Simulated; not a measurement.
# Run report: SiH$_{5}$BrO, nudged elastic band

- system: SiH$_{5}$BrO
- method: RKS r2SCANh-D4/def2-SVP

It belongs to a series of runs on one base structure; here: band between the two ends.

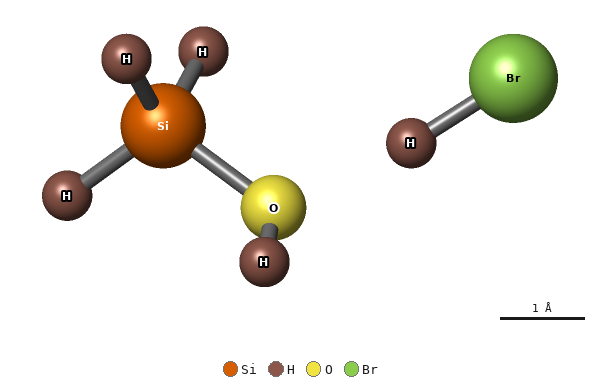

**Figure 1.** The input geometry (ball-and-stick view, seen at a tilt). Bond lengths as drawn: Br–H 1.45 Å, H–O 0.96 Å, H–Si 1.48 to 1.49 Å and O–Si 1.68 Å.

**Input**
```yaml
crystal:
  periodic: [false, false, false]
  atoms:
    - { symbol: Si, position_ang: [-0.370148, -0.359933, -0.063044] }
    - { symbol: H, position_ang: [-0.863384, -0.925623, 1.225209] }
    - { symbol: O, position_ang: [1.271126, 0.003082, 0.024588] }
    - { symbol: H, position_ang: [1.88305, -0.712747, 0.225511] }
    - { symbol: H, position_ang: [-1.036152, 0.929339, -0.36259] }
    - { symbol: H, position_ang: [-0.623832, -1.350605, -1.148372] }
    - { symbol: Br, position_ang: [1.983502, 2.755836, 1.606801] }
    - { symbol: H, position_ang: [1.751939, 1.553848, 0.836597] }
basis:
  gaussian: { orbitals: def2-SVP }
hamiltonian:
  xc: r2scanh
  dispersion: d4
neb:
  order_check: false
  images: 9
  f_tol: 0.05
  max_iterations: 60
  final_atoms:
    - { symbol: Si, position_ang: [-0.07217532, 0.66958318, -0.62004204] }
    - { symbol: H, position_ang: [1.30712671, -1.02104225, 2.50401752] }
    - { symbol: O, position_ang: [1.24538688, -0.31702724, -0.70526653] }
    - { symbol: H, position_ang: [1.53986522, -0.73865173, 0.10799313] }
    - { symbol: H, position_ang: [-0.30403736, 1.18626251, -1.98412603] }
    - { symbol: H, position_ang: [-1.26438559, -0.01962328, -0.06218693] }
    - { symbol: Br, position_ang: [0.30958991, 2.41085511, 0.72944624] }
    - { symbol: H, position_ang: [1.23473054, -0.27715931, 2.37486465] }
  initial_path:
    images:
      - { positions_ang: [[-0.370148, -0.359933, -0.063044], [-0.863384, -0.925623, 1.225209], [1.271126, 0.003082, 0.024588], [1.88305, -0.712747, 0.225511], [-1.036152, 0.929339, -0.36259], [-0.623832, -1.350605, -1.148372], [1.983502, 2.755836, 1.606801], [1.751939, 1.553848, 0.836597]] }
      - { positions_ang: [[-0.28731458, -0.28655144, -0.0642584], [-0.73327513, -0.7403778, 1.32467809], [1.35519478, 0.00049601, -0.05995274], [1.90854089, -0.76324109, 0.08567489], [-0.9397787, 0.98510176, -0.41843056], [-0.61528049, -1.31537696, -1.04951895], [1.84786044, 2.61506532, 1.47552004], [1.46015379, 1.3980812, 1.05098763]] }
      - { positions_ang: [[-0.20448116, -0.21316988, -0.0654728], [-0.60316625, -0.55513259, 1.42414718], [1.43926357, -0.00208999, -0.14449348], [1.93403178, -0.81373518, -0.05416122], [-0.8434054, 1.04086451, -0.47427113], [-0.60672899, -1.28014892, -0.95066589], [1.71221888, 2.47429465, 1.34423908], [1.16836857, 1.2423144, 1.26537827]] }
      - { positions_ang: [[-0.12164774, -0.13978832, -0.0666872], [-0.47305738, -0.36988739, 1.52361627], [1.52333235, -0.00467598, -0.22903422], [1.95952268, -0.86422927, -0.19399733], [-0.74703211, 1.09662727, -0.53011169], [-0.59817748, -1.24492088, -0.85181284], [1.57657731, 2.33352397, 1.21295812], [0.87658336, 1.0865476, 1.4797689]] }
      - { positions_ang: [[-0.03881431, -0.06640676, -0.0679016], [-0.3429485, -0.18464218, 1.62308536], [1.60740114, -0.00726197, -0.31357497], [1.98501357, -0.91472335, -0.33383344], [-0.65065881, 1.15239002, -0.58595225], [-0.58962598, -1.20969285, -0.75295979], [1.44093575, 2.1927533, 1.08167715], [0.58479814, 0.93078079, 1.69415953]] }
      - { positions_ang: [[0.04401911, 0.0069748, -0.069116], [-0.21283963, 0.00060302, 1.72255445], [1.69146992, -0.00984796, -0.39811571], [2.01050446, -0.96521744, -0.47366955], [-0.55428551, 1.20815278, -0.64179281], [-0.58107447, -1.17446481, -0.65410674], [1.30529419, 2.05198262, 0.95039619], [0.29301293, 0.77501399, 1.90855016]] }
      - { positions_ang: [[0.02078022, 0.13949648, -0.17930121], [0.09115364, -0.20372603, 1.87884706], [1.60225331, -0.07128382, -0.45954587], [1.91637661, -0.9199043, -0.35733702], [-0.50423588, 1.20377472, -0.91025946], [-0.7177367, -0.9434965, -0.53572278], [1.10615333, 2.12375712, 0.9062062], [0.48135645, 0.56457933, 2.00181306]] }
      - { positions_ang: [[-0.00245867, 0.27201815, -0.28948641], [0.39514691, -0.40805509, 2.03513968], [1.5130367, -0.13271967, -0.52097604], [1.82224876, -0.87459116, -0.24100448], [-0.45418625, 1.19939667, -1.1787261], [-0.85439892, -0.71252819, -0.41733881], [0.90701248, 2.19553162, 0.86201621], [0.66969998, 0.35414467, 2.09507596]] }
      - { positions_ang: [[-0.02569755, 0.40453983, -0.39967162], [0.69914018, -0.61238414, 2.19143229], [1.4238201, -0.19415553, -0.5824062], [1.72812092, -0.82927802, -0.12467195], [-0.40413662, 1.19501862, -1.44719275], [-0.99106114, -0.48155989, -0.29895485], [0.70787162, 2.26730611, 0.81782622], [0.8580435, 0.14371001, 2.18833886]] }
      - { positions_ang: [[-0.04893644, 0.53706151, -0.50985683], [1.00313345, -0.81671319, 2.34772491], [1.33460349, -0.25559138, -0.64383637], [1.63399307, -0.78396488, -0.00833941], [-0.35408699, 1.19064056, -1.71565939], [-1.12772337, -0.25059158, -0.18057089], [0.50873077, 2.33908061, 0.77363623], [1.04638702, -0.06672465, 2.28160176]] }
      - { positions_ang: [[-0.07217532, 0.66958318, -0.62004204], [1.30712671, -1.02104225, 2.50401752], [1.24538688, -0.31702724, -0.70526653], [1.53986522, -0.73865173, 0.10799313], [-0.30403736, 1.18626251, -1.98412603], [-1.26438559, -0.01962328, -0.06218693], [0.30958991, 2.41085511, 0.72944624], [1.23473054, -0.27715931, 2.37486465]] }
```

Hardware: 2 threads of Arm Neoverse V1, 24 GiB of memory available, shared host.

Run as:
```bash
dft run input.yaml --threads 2 --pin off --max-ram 3072MiB --backend cpu --events-out ev --progress --plain --runs-dir out
```

**Log**
```
Engine: dft, aarch64-unknown-linux-gnu
Functional definition: r2SCANh
  parameter a = 0.1
  parameter k0 = 0.174
  parameter k1 = 0.065
  parameter a1 = 4.9479
  exchange = (1 - a)*r2scan_x(k0 = k0, k1 = k1, a1 = a1) + a*exact_x
  correlation = r2scan_c
915 factors; integrals over basis functions are off by at most 4.2e-4 eV
mean field evaluation 1: about -80035.3770 eV, gradient 4.3e1 eV
mean field evaluation 2: about -80028.6207 eV, gradient 7.3e1 eV
mean field evaluation 4: about -80038.5309 eV, gradient 2.0e0 eV
mean field evaluation 8: about -80038.5384 eV, gradient 3.9e-2 eV
mean field -80038.53839258 eV, -2941.3620338575 hartree, gradient 7.6e-5 eV, S^2 0.000000; 0 other end points of the search recorded, 0 dependent functions left out
the calculation of the forces begins
reference -80038.53840100 eV, -2941.3620341668 hartree; 31, 31 occupied and 58, 58 virtual orbitals, 915 factors
914 factors; integrals over basis functions are off by at most 5.7e-4 eV
mean field evaluation 16: about -80035.3811 eV, gradient 4.6e1 eV
mean field evaluation 32: about -80039.1410 eV, gradient 2.3e-5 eV
mean field -80039.14100558 eV, -2941.3841794767 hartree, gradient 2.3e-5 eV, S^2 0.000000; 0 other end points of the search recorded, 0 dependent functions left out
[... from here on the field's lines of each further geometry are left out, up to the last ...]
NEB iter   1: max|band force component| = 7.755e0 eV/Å  barrier→ = 3.0227 eV  barrier← = 3.6289 eV  Δτ_max = 0.2000 Å  (269 SCF iters)
NEB iter   2: max|band force component| = 2.232e0 eV/Å  barrier→ = 1.8947 eV  barrier← = 2.5009 eV  Δτ_max = 0.2000 Å  (241 SCF iters)
NEB iter   3: max|band force component| = 1.313e0 eV/Å  barrier→ = 1.7131 eV  barrier← = 2.3194 eV  Δτ_max = 0.2000 Å  (234 SCF iters)
NEB iter   4: max|band force component| = 3.021e0 eV/Å  barrier→ = 1.6906 eV  barrier← = 2.2968 eV  Δτ_max = 0.1001 Å  (235 SCF iters)
NEB iter   5: max|band force component| = 6.738e-1 eV/Å  barrier→ = 1.6530 eV  barrier← = 2.2592 eV  Δτ_max = 0.1684 Å  (229 SCF iters)
NEB iter   6: max|band force component| = 4.436e-1 eV/Å  barrier→ = 1.6431 eV  barrier← = 2.2494 eV  CI = image 5  Δτ_max = 0.1045 Å  (223 SCF iters)
NEB iter   7: max|band force component| = 2.818e-1 eV/Å  barrier→ = 1.6347 eV  barrier← = 2.2409 eV  CI = image 5  Δτ_max = 0.1986 Å  (224 SCF iters)
NEB iter   8: max|band force component| = 6.246e-1 eV/Å  barrier→ = 1.6223 eV  barrier← = 2.2285 eV  CI = image 5  Δτ_max = 0.0999 Å  (227 SCF iters)
NEB iter   9: max|band force component| = 8.201e-1 eV/Å  barrier→ = 1.5963 eV  barrier← = 2.2026 eV  CI = image 5  Δτ_max = 0.0500 Å  (227 SCF iters)
NEB iter  10: max|band force component| = 3.094e-1 eV/Å  barrier→ = 1.5870 eV  barrier← = 2.1933 eV  CI = image 5  Δτ_max = 0.0997 Å  (219 SCF iters)
NEB iter  11: max|band force component| = 1.674e-1 eV/Å  barrier→ = 1.5807 eV  barrier← = 2.1869 eV  CI = image 5  Δτ_max = 0.1002 Å  (223 SCF iters)
NEB iter  12: max|band force component| = 2.958e-1 eV/Å  barrier→ = 1.5829 eV  barrier← = 2.1891 eV  CI = image 5  Δτ_max = 0.0499 Å  (221 SCF iters)
NEB iter  13: max|band force component| = 2.864e-1 eV/Å  barrier→ = 1.5778 eV  barrier← = 2.1841 eV  CI = image 5  Δτ_max = 0.0503 Å  (221 SCF iters)
NEB iter  14: max|band force component| = 1.783e-1 eV/Å  barrier→ = 1.5762 eV  barrier← = 2.1824 eV  CI = image 5  Δτ_max = 0.0500 Å  (218 SCF iters)
NEB iter  15: max|band force component| = 1.550e-1 eV/Å  barrier→ = 1.5761 eV  barrier← = 2.1823 eV  CI = image 5  Δτ_max = 0.0502 Å  (216 SCF iters)
NEB iter  16: max|band force component| = 1.285e-1 eV/Å  barrier→ = 1.5758 eV  barrier← = 2.1821 eV  CI = image 5  Δτ_max = 0.0500 Å  (216 SCF iters)
NEB iter  17: max|band force component| = 8.334e-2 eV/Å  barrier→ = 1.5758 eV  barrier← = 2.1820 eV  CI = image 5  Δτ_max = 0.0503 Å  (218 SCF iters)
NEB iter  18: max|band force component| = 6.644e-2 eV/Å  barrier→ = 1.5758 eV  barrier← = 2.1820 eV  CI = image 5  Δτ_max = 0.0503 Å  (213 SCF iters)
NEB iter  19: max|band force component| = 1.610e-1 eV/Å  barrier→ = 1.5758 eV  barrier← = 2.1820 eV  CI = image 5  Δτ_max = 0.0251 Å  (217 SCF iters)
NEB iter  20: max|band force component| = 7.680e-2 eV/Å  barrier→ = 1.5758 eV  barrier← = 2.1820 eV  CI = image 5  Δτ_max = 0.0500 Å  (207 SCF iters)
NEB iter  21: max|band force component| = 1.025e-1 eV/Å  barrier→ = 1.5758 eV  barrier← = 2.1820 eV  CI = image 5  Δτ_max = 0.0250 Å  (212 SCF iters)
NEB iter  22: max|band force component| = 5.649e-2 eV/Å  barrier→ = 1.5758 eV  barrier← = 2.1820 eV  CI = image 5  Δτ_max = 0.0250 Å  (206 SCF iters)
the calculation of the forces begins
reference -80039.12691231 eV, -2941.3836615585 hartree; 31, 31 occupied and 58, 58 virtual orbitals, 916 factors
917 factors; integrals over basis functions are off by at most 4.2e-4 eV
mean field -80036.95778646 eV, -2941.3039476538 hartree, gradient 3.3e-5 eV, S^2 0.000000; 1 other end points of the search recorded, 0 dependent functions left out
the calculation of the forces begins
reference -80036.95779410 eV, -2941.3039479346 hartree; 31, 31 occupied and 58, 58 virtual orbitals, 917 factors
NEB iter  23: max|band force component| = 3.828e-2 eV/Å  barrier→ = 1.5758 eV  barrier← = 2.1820 eV  CI = image 5  Δτ_max = 0.0000 Å  (424 SCF iters)
```

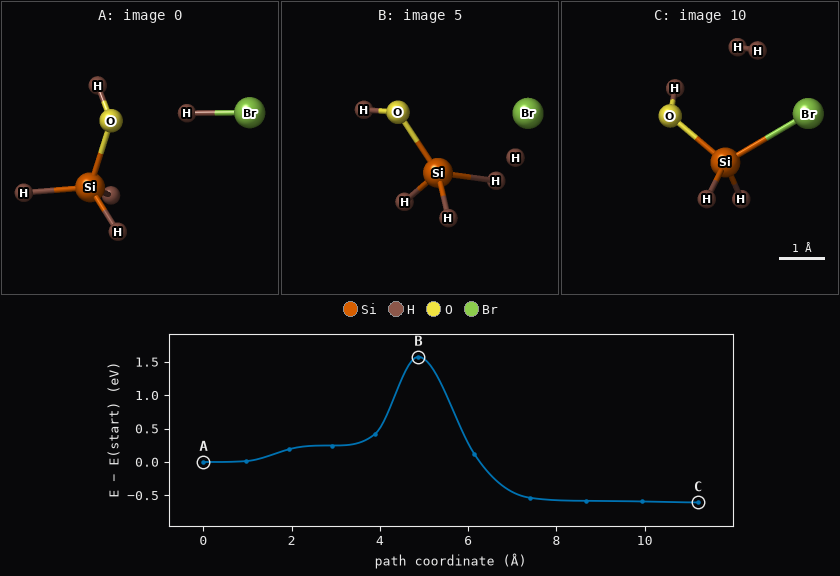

**Figure 2.** Images of the last band (counted from 0; ball-and-stick, seen at a tilt) above the energy along the path; the line is a cubic interpolation that uses the forces. The highest image is number 5, 1.576 eV above the start and 2.182 eV above the end (the climbing image); the end lies 0.606 eV below the start. The path is 11.20 Å long. The band converged in 23 iterations.

```
Total energy: -80036.99554300 eV, -2941.3053351810 hartree
Atom 0 at     0.253761     0.158653    -0.034902 Å, force     0.001492     0.000752     0.000029 eV/Å
Atom 1 at    -0.379390     0.041771     1.550011 Å, force    -0.000279    -0.000486    -0.000966 eV/Å
Atom 2 at     1.798477    -0.166712    -0.513656 Å, force    -0.000386    -0.000527     0.001139 eV/Å
Atom 3 at     1.921173    -1.089468    -0.767389 Å, force    -0.000180    -0.000981    -0.000490 eV/Å
Atom 4 at    -0.608610     1.143441    -0.709302 Å, force    -0.002006    -0.000077    -0.000314 eV/Å
Atom 5 at    -0.394793    -1.192454    -0.166198 Å, force     0.000075     0.000085     0.000430 eV/Å
Atom 6 at     1.274914     2.200644     1.307078 Å, force    -0.000105     0.001102     0.001687 eV/Å
Atom 7 at     0.130569     0.797321     1.679058 Å, force     0.001387     0.000131    -0.001515 eV/Å
Dipole moment:    -0.341796    -0.744689    -0.198003 e Å
this run last wrote the band of iteration 23 to [file]
```

**The last band as extended XYZ (Å, eV, eV/Å)**
```
8
Properties=species:S:1:pos:R:3:forces:R:3 image=0 energy=-80038.57129
Si   -0.3701   -0.3599   -0.0630   -0.0094  -0.0260   0.0019
H    -0.8634   -0.9256    1.2252    0.0079   0.0144  -0.0186
O     1.2711    0.0031    0.0246   -0.0020  -0.0030   0.0019
H     1.8830   -0.7127    0.2255   -0.0061   0.0002  -0.0032
H    -1.0362    0.9293   -0.3626    0.0038  -0.0094   0.0030
H    -0.6238   -1.3506   -1.1484    0.0092   0.0240   0.0167
Br    1.9835    2.7558    1.6068   -0.0031  -0.0238  -0.0167
H     1.7519    1.5538    0.8366   -0.0003   0.0235   0.0150
8
Properties=species:S:1:pos:R:3:forces:R:3 image=1 energy=-80038.55817
Si   -0.3155   -0.2751   -0.0810   -0.0069   0.0007   0.0049
H    -0.7332   -0.4164    1.3407   -0.0181  -0.0146   0.0000
O     1.3415    0.0055   -0.1952   -0.0029   0.0112   0.0214
H     1.9260   -0.7460   -0.0507    0.0011   0.0148   0.0186
H    -0.9677    0.9003   -0.7032   -0.0053   0.0017   0.0068
H    -0.6670   -1.5234   -0.8153    0.0110   0.0026  -0.0120
Br    1.6918    2.5074    1.9102    0.0051  -0.0097  -0.0028
H     1.7201    1.4409    0.9393    0.0159  -0.0066  -0.0368
8
Properties=species:S:1:pos:R:3:forces:R:3 image=2 energy=-80038.37925
Si   -0.2235   -0.2763   -0.1754   -0.0294   0.0014   0.0083
H    -0.4849   -0.1458    1.2896   -0.0575  -0.0114   0.0052
O     1.4172   -0.1986   -0.4676    0.0018   0.0332   0.0564
H     1.9426   -0.9839   -0.2902   -0.0067   0.0204   0.0243
H    -0.8304    0.8712   -0.8904   -0.0185  -0.0049  -0.0031
H    -0.8170   -1.5615   -0.6455    0.0186  -0.0101  -0.0229
Br    1.5817    2.7416    2.0410   -0.0337   0.0145   0.0341
H     1.4105    1.4465    1.4833    0.1253  -0.0430  -0.1024
8
Properties=species:S:1:pos:R:3:forces:R:3 image=3 energy=-80038.32480
Si   -0.1120   -0.2814   -0.2355    0.0026   0.0022  -0.0063
H    -0.2215   -0.1159    1.2519   -0.0014  -0.0007   0.0015
O     1.4687   -0.3264   -0.7355   -0.0091  -0.0069   0.0083
H     2.0234   -1.0390   -0.4077    0.0056   0.0054  -0.0038
H    -0.7330    0.8933   -0.8920   -0.0006  -0.0006  -0.0007
H    -0.8590   -1.5252   -0.5870    0.0013   0.0009   0.0010
Br    1.6836    2.6783    1.9531    0.0035   0.0000   0.0003
H     0.7460    1.6095    1.9973   -0.0020  -0.0002  -0.0003
8
Properties=species:S:1:pos:R:3:forces:R:3 image=4 energy=-80038.14889
Si    0.0302   -0.1235   -0.0950   -0.1421  -0.1839  -0.0563
H    -0.2682   -0.0451    1.3822    0.0699  -0.0736  -0.0943
O     1.6487   -0.2226   -0.4453   -0.0948  -0.0192   0.0369
H     1.9540   -1.0950   -0.7095    0.0464   0.0167   0.0431
H    -0.5704    1.0794   -0.7208    0.0059  -0.0635  -0.0030
H    -0.6398   -1.3801   -0.5058   -0.1308  -0.1370  -0.2050
Br    1.3499    2.4178    1.6480    0.0261   0.1705   0.2084
H     0.4917    1.2623    1.7908    0.2194   0.2900   0.0702
8
Properties=species:S:1:pos:R:3:forces:R:3 image=5 energy=-80036.99553
Si    0.2538    0.1587   -0.0349    0.0015   0.0008   0.0000
H    -0.3794    0.0418    1.5500   -0.0003  -0.0005  -0.0010
O     1.7985   -0.1667   -0.5137   -0.0004  -0.0005   0.0011
H     1.9212   -1.0895   -0.7674   -0.0002  -0.0010  -0.0005
H    -0.6086    1.1434   -0.7093   -0.0020  -0.0001  -0.0003
H    -0.3948   -1.1925   -0.1662    0.0001   0.0001   0.0004
Br    1.2749    2.2006    1.3071   -0.0001   0.0011   0.0017
H     0.1306    0.7973    1.6791    0.0014   0.0001  -0.0015
8
Properties=species:S:1:pos:R:3:forces:R:3 image=6 energy=-80038.44504
Si    0.4594    0.3617   -0.2265    0.2092   0.2052  -0.1482
H    -0.5723   -0.0813    2.0685   -0.2589  -0.0642   0.4042
O     1.7902   -0.1057   -1.0790    0.0391   0.0036  -0.4252
H     1.9899   -1.0403   -0.9834    0.0686  -0.0477  -0.1024
H    -0.6308    1.0683   -0.9306    0.0738   0.0058  -0.2838
H    -0.1216   -0.9301    0.2563    0.1896   0.2776   0.3201
Br    1.2893    2.0490    1.0494    0.0370  -0.1933  -0.1905
H    -0.2081    0.5715    2.1900   -0.3583  -0.1870   0.4261
8
Properties=species:S:1:pos:R:3:forces:R:3 image=7 energy=-80039.10759
Si    0.3990    0.4225   -0.4955    0.0064  -0.0049  -0.0076
H    -0.4518   -0.3718    2.8016   -0.0368  -0.0168   0.0917
O     1.5527   -0.1737   -1.5112   -0.0110  -0.0115  -0.0666
H     2.2276   -0.7452   -1.1340    0.0267   0.0222   0.0016
H    -0.6494    1.0408   -1.3302    0.0121   0.0053  -0.0500
H    -0.1338   -0.6399    0.3934    0.0006   0.0310   0.0023
Br    1.2284    2.0273    0.8212    0.0072  -0.0075  -0.0193
H    -0.1765    0.3332    2.7994   -0.0052  -0.0178   0.0480
8
Properties=species:S:1:pos:R:3:forces:R:3 image=8 energy=-80039.15387
Si    0.1984    0.5388   -0.6769   -0.0054   0.0040   0.0019
H     0.1795   -0.6861    3.3270    0.0012  -0.0014   0.0032
O     1.4646   -0.1762   -1.4539    0.0063   0.0006  -0.0164
H     2.1332   -0.6231   -0.9268   -0.0029  -0.0022   0.0120
H    -0.6407    1.1544   -1.7246    0.0003  -0.0002  -0.0031
H    -0.5582   -0.4143    0.1744   -0.0007   0.0005  -0.0002
Br    0.8975    2.1570    0.6968   -0.0006   0.0002  -0.0001
H     0.3219   -0.0574    2.9288    0.0018  -0.0014   0.0028
8
Properties=species:S:1:pos:R:3:forces:R:3 image=9 energy=-80039.16287
Si    0.0374    0.6141   -0.6403   -0.0033   0.0037   0.0035
H     0.7996   -0.9088    2.8886    0.0042  -0.0016  -0.0044
O     1.3703   -0.2409   -1.0995    0.0057  -0.0034  -0.0035
H     1.8934   -0.6706   -0.4163   -0.0049  -0.0006   0.0100
H    -0.5541    1.1638   -1.8769    0.0019  -0.0006  -0.0030
H    -0.9259   -0.2067    0.1368   -0.0036   0.0021  -0.0007
Br    0.5879    2.3266    0.6858   -0.0030   0.0014  -0.0004
H     0.7875   -0.1843    2.6665    0.0029  -0.0011  -0.0016
8
Properties=species:S:1:pos:R:3:forces:R:3 image=10 energy=-80039.17751
Si   -0.0722    0.6696   -0.6200    0.0037   0.0012   0.0067
H     1.3071   -1.0210    2.5040   -0.0010   0.0135  -0.0029
O     1.2454   -0.3170   -0.7053    0.0005  -0.0023  -0.0058
H     1.5399   -0.7387    0.1080   -0.0028   0.0023   0.0032
H    -0.3040    1.1863   -1.9841    0.0000  -0.0008  -0.0026
H    -1.2644   -0.0196   -0.0622    0.0002   0.0021  -0.0006
Br    0.3096    2.4109    0.7294   -0.0028  -0.0021  -0.0006
H     1.2347   -0.2772    2.3749    0.0023  -0.0139   0.0025
```

**Key numbers**

- outcome: converged
- highest image above the start: 1.576 eV
- highest image above the end: 2.182 eV
- wall time: 9.8 min (CPU time 19 min)
- peak memory: 0.21 GiB

**Notes**

Whether the highest image is a saddle point, and of what order, was not checked.
